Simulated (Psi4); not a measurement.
**triplet C3H5Cl: levels of theory compared**

We compute a comparison of 4 runs (UB3LYP/def2-SVP, UBHLYP/def2-SVP, UDSD-PBEP86/def2-SVP, UM06-L/def2-SVP) of triplet C3H5Cl. 

Program for the calculation: Psi4 1.11.

### 1 The system as given

The species is C3H5Cl (9 atoms), meant as a triplet with charge 0. SMILES of the parent species: `C=C(C)Cl`. The shape is that of a PBE0-D4/def2-TZVP optimisation. That shape belongs to the parent species and isn't relaxed for this state.

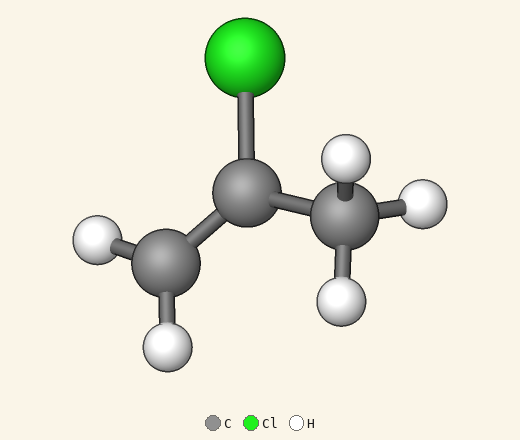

Viewed from a chosen angle; carbon grey, chlorine green, hydrogen white.

### 2 The energy at UB3LYP/def2-SVP (run 1)

job.inp

```
memory 2200 mb

molecule {
  0 3
  C     -0.43711255     2.46091474    -0.89603254
  C     -0.36004952    -0.03705753    -0.80753666
  C      0.61064610    -1.60065472     1.31421003
  Cl    -1.46869514    -1.79866022    -3.35146708
  H     -1.17465376     3.46691045    -2.51463966
  H      0.25596340     3.54917022     0.69360508
  H     -0.86882048    -2.84923456     2.03355318
  H      2.16953787    -2.79807968     0.68066045
  H      1.27320298    -0.39332760     2.84766609
  units au
  symmetry c1
}

set reference uks
set puream true
set e_convergence 1e-09
set d_convergence 1e-08
set scf_type pk
set dft_radial_points 99
set dft_spherical_points 590
set maxiter 100

result, w = energy('b3lyp/def2-SVP', return_wfn=True)
oeprop(w, 'DIPOLE', 'QUADRUPOLE', 'LOWDIN_CHARGES')
print_variables()
```

The run is started by

```sh
psi4 job.inp job.out -n 1
```

job.out:

```text
[...]
  Running in c1 symmetry.
[...]
  Nuclear repulsion =  149.772381533680829
[...]
  Multiplicity = 3
[...]
  Nalpha       = 21
  Nbeta        = 19
[...]
    Number of basis functions: 85
[...]
   @UKS iter   1:  -576.52080092570031    3.81534e-01   1.14218e-02 ADIIS/DIIS
[...]
   @UKS iter  14:  -577.13387515860427   -3.18323e-12   6.27959e-09 DIIS
[...]
   @S^2 Observed:                2.006661916E+00
[...]
    Orbital Energies [Eh]
    ---------------------
    Alpha Occupied:
       1A   -101.511164     2A    -10.222895     3A    -10.193424
       4A    -10.193225     5A     -9.465430     6A     -7.232919
       7A     -7.227379     8A     -7.223742     9A     -0.886446
      10A     -0.774247    11A     -0.707666    12A     -0.550956
      13A     -0.483978    14A     -0.458136    15A     -0.447543
      16A     -0.394257    17A     -0.376861    18A     -0.363635
      19A     -0.311998    20A     -0.299084    21A     -0.100436
    Alpha Virtual:
      22A      0.049010    23A      0.068603    24A      0.103453
      25A      0.133666    26A      0.136033    27A      0.149831
[...]
  @UKS Final Energy:  -577.13387515860427
   => Energetics <=
    Nuclear Repulsion Energy =            149.7723815336808286
    One-Electron Energy =               -1088.8412115489040843
    Two-Electron Energy =                 399.3905216000053997
    DFT Exchange-Correlation Energy =     -37.4555667433863775
    Empirical Dispersion Energy =           0.0000000000000000
    VV10 Nonlocal Energy =                  0.0000000000000000
    Total Energy =                       -577.1338751586042690
  UHF NO Occupations:
  HONO-2 :   19  A 1.9987112
  HONO-1 :   20  A 1.0000000
[...]
 Multipole Moments:
 ------------------------------------------------------------------------------------
     Multipole            Electronic (a.u.)      Nuclear  (a.u.)        Total (a.u.)
 ------------------------------------------------------------------------------------
 L = 1.  Multiply by 2.5417464519 to convert [e a0] to [Debye]
 Dipole X            :         -2.7416772            2.8962868            0.1546096
 Dipole Y            :         -2.6086823            2.7217043            0.1130219
 Dipole Z            :         -6.2305734            6.5806737            0.3501003
 Magnitude           :                                                    0.3990593
 L = 2.  Multiply by 1.3450342976 to convert [e a0^2] to [Debye ang]
 Quadrupole XX       :        -58.5368070           34.6468137          -23.8899933
 Quadrupole XY       :        -10.5221649           10.5434479            0.0212830
[...]
```

It took 21 s on 1 thread of Intel Xeon 6975P-C (Granite Rapids), shared host; peak memory 1.4 GiB.

### 3 Energy and forces at UBHLYP/def2-SVP (run 2)

c3h5cl.dat

```
memory 2200 mb

molecule m {
  0 3
  C     -0.231310     1.302260    -0.474160
  C     -0.190530    -0.019610    -0.427330
  C      0.323140    -0.847030     0.695450
  Cl    -0.777200    -0.951810    -1.773520
  H     -0.621600     1.834610    -1.330690
  H      0.135450     1.878140     0.367040
  H     -0.459760    -1.507750     1.076110
  H      1.148070    -1.480680     0.360190
  H      0.673750    -0.208140     1.506920
  symmetry c1
}

set basis def2-SVP
set reference uks
set puream true
set e_convergence 1e-09
set d_convergence 1e-08
set scf_type pk
set dft_radial_points 99
set dft_spherical_points 590
set maxiter 100

e_tot, wfn = gradient('bhhlyp', return_wfn=True)
oeprop(wfn, 'LOWDIN_CHARGES', 'MULLIKEN_CHARGES', 'MAYER_INDICES')
print_variables()
```

The run is started by

```sh
psi4 c3h5cl.dat c3h5cl.out -n 1
```

c3h5cl.out (excerpt; [...] marks lines left out):

```text
[...]
  Running in c1 symmetry.
[...]
  Nuclear repulsion =  149.772381424033114
[...]
  Multiplicity = 3
[...]
  Nalpha       = 21
  Nbeta        = 19
[...]
    Number of basis functions: 85
[...]
   @UKS iter   1:  -576.70234399095955    6.00968e-02   8.43023e-03 ADIIS/DIIS
[...]
   @UKS iter  14:  -577.04556553078328   -1.02318e-12   4.05176e-09 DIIS
[...]
   @S^2 Observed:                2.010141111E+00
[...]
  @UKS Final Energy:  -577.04556553078328
   => Energetics <=
    Nuclear Repulsion Energy =            149.7723814240331137
    One-Electron Energy =               -1088.8184110117517776
    Two-Electron Energy =                 385.8966527972924609
    DFT Exchange-Correlation Energy =     -23.8961887403571929
    Empirical Dispersion Energy =           0.0000000000000000
    VV10 Nonlocal Energy =                  0.0000000000000000
    Total Energy =                       -577.0455655307833922
  UHF NO Occupations:
  HONO-2 :   19  A 1.9980995
  HONO-1 :   20  A 1.0000000
[...]
 Multipole Moments:
[...]
  -Total Gradient:
     Atom            X                  Y                   Z
    ------   -----------------  -----------------  -----------------
       1        0.008112394235    -0.202667131585     0.011392533185
       2       -0.006774437153     0.216110805058    -0.008027916622
       3        0.003424565171    -0.007712699375     0.007419956572
       4       -0.001635838589    -0.009535500895    -0.003965871040
       5       -0.000566302498    -0.001512103213    -0.001329578493
       6        0.000803924254    -0.001780602263     0.001748386800
       7        0.000858968410     0.003327730468    -0.003797962411
       8       -0.003518249478     0.003274419644    -0.001880416901
       9       -0.000704159960     0.000495879521    -0.001557172082
[...]
  Mulliken Charges: (a.u.)
   Center  Symbol    Alpha    Beta     Spin     Total
       1     C     3.57486  2.43660  1.13826 -0.01145
       2     C     3.53856  2.63666  0.90190 -0.17522
       3     C     2.89262  3.00523 -0.11261  0.10215
       4    CL     8.59480  8.51134  0.08346 -0.10614
       5     H     0.44504  0.50532 -0.06028  0.04963
       6     H     0.44932  0.50849 -0.05917  0.04218
       7     H     0.50647  0.45343  0.05304  0.04009
       8     H     0.50658  0.45332  0.05326  0.04010
       9     H     0.49174  0.48960  0.00214  0.01866
   Total alpha = 21.00000, Total beta = 19.00000, Total charge = -0.00000
[...]
```

It took 23 s on 1 thread of Intel Xeon 6975P-C (Granite Rapids), shared host; peak memory 1.4 GiB.

Run 3 isn't shown in full; the table further down has it.

### 4 Energy and gradient at UM06-L/def2-SVP (run 4)

job.dat

```
memory 2.2 GB

molecule molecule1 {
  0 3
  C     -0.231310     1.302260    -0.474160
  C     -0.190530    -0.019610    -0.427330
  C      0.323140    -0.847030     0.695450
  Cl    -0.777200    -0.951810    -1.773520
  H     -0.621600     1.834610    -1.330690
  H      0.135450     1.878140     0.367040
  H     -0.459760    -1.507750     1.076110
  H      1.148070    -1.480680     0.360190
  H      0.673750    -0.208140     1.506920
  units angstrom
  symmetry c1
  no_reorient
  no_com
}

set basis def2-SVP
set reference uks
set puream true
set e_convergence 1e-09
set d_convergence 1e-08
set scf_type pk
set dft_radial_points 99
set dft_spherical_points 590
set maxiter 100

energy_value, wavefunction = gradient("m06-l", return_wfn=True)
oeprop(wavefunction, "DIPOLE", "LOWDIN_CHARGES", "MULLIKEN_CHARGES", title="M06-L")
```

The run is started by

```sh
psi4 -n 1 job.dat job.out
```

job.out (excerpt; [...] marks lines left out):

```text
[...]
  Running in c1 symmetry.
[...]
  Nuclear repulsion =  149.772381424033114
[...]
  Multiplicity = 3
[...]
  Nalpha       = 21
  Nbeta        = 19
[...]
    Number of basis functions: 85
[...]
   @UKS iter   1:  -576.29237710539144    5.67044e-01   1.25175e-02 ADIIS/DIIS
[...]
   @UKS iter  14:  -577.10538902963947   -2.72848e-12   5.87434e-09 DIIS
[...]
   @S^2 Observed:                2.010764189E+00
[...]
  @UKS Final Energy:  -577.10538902963947
   => Energetics <=
    Nuclear Repulsion Energy =            149.7723814240331137
    One-Electron Energy =               -1088.8507800620504895
    Two-Electron Energy =                 408.4059291513910352
    DFT Exchange-Correlation Energy =     -46.4329195430130568
    Empirical Dispersion Energy =           0.0000000000000000
    VV10 Nonlocal Energy =                  0.0000000000000000
    Total Energy =                       -577.1053890296394684
  UHF NO Occupations:
  HONO-2 :   19  A 1.9976009
  HONO-1 :   20  A 1.0000000
[...]
  -Total Gradient:
     Atom            X                  Y                   Z
    ------   -----------------  -----------------  -----------------
       1        0.008228511176    -0.187594418574     0.012160702961
       2       -0.009764055489     0.204669431798    -0.015114069782
       3        0.006820388131    -0.013144489851     0.014824627156
       4        0.000004836033    -0.006456851640    -0.000184620815
       5        0.001245088427    -0.005233196546     0.002601866728
       6       -0.000940774064    -0.004927150453    -0.002265383927
       7        0.003110390715     0.007107889254    -0.006159624894
       8       -0.006887743707     0.006958601651    -0.001741293707
       9       -0.001810353581    -0.001382756422    -0.004106420413
[...]
 Multipole Moments:
 ------------------------------------------------------------------------------------
[...]
```

Run time: 44 s. Hardware: 1 thread of Intel Xeon 6975P-C (Granite Rapids), shared host; peak memory 1.2 GiB.

### 5 The series

| run | level | task | frozen core orbitals | energy (Eh) | dipole moment (D) | HOMO energy (eV) | ⟨S²⟩ | wall time |
| --- | --- | --- | --- | --- | --- | --- | --- | --- |
| 1 | UB3LYP/def2-SVP | energy | 0 | -577.133875 | 1.01 | -2.73 | 2.007 | 21 s |
| 2 | UBHLYP/def2-SVP | gradient | 0 | -577.045566 | 1.30 | -4.26 | 2.010 | 23 s |
| 3 | UDSD-PBEP86/def2-SVP (density fitting for correlation) | energy | 8 | -576.501526 | – | -5.33 | 2.017 | 18 s |
| 4 | UM06-L/def2-SVP | gradient | 0 | -577.105389 | 1.28 | -1.99 | 2.011 | 44 s |

### 6 Results

| quantity | value |
| --- | --- |
| run 4: total energy | -577.10539 Eh |
| run 4: dipole moment | 1.28 D |
| run 4: HOMO energy (highest over α and β) | -1.99 eV |
| run 4: ⟨S²⟩ | 2.011 |
| run 4: largest force on an atom | 10.565 eV/Å |

In words: Over runs 1, 2, 4 the dipole moment (its size) runs from 1.01 D (UB3LYP/def2-SVP) to 1.30 D (UBHLYP/def2-SVP). Totals of different functionals can't be ranked against each other. All runs together took 1.8 min, the longest 44 s.
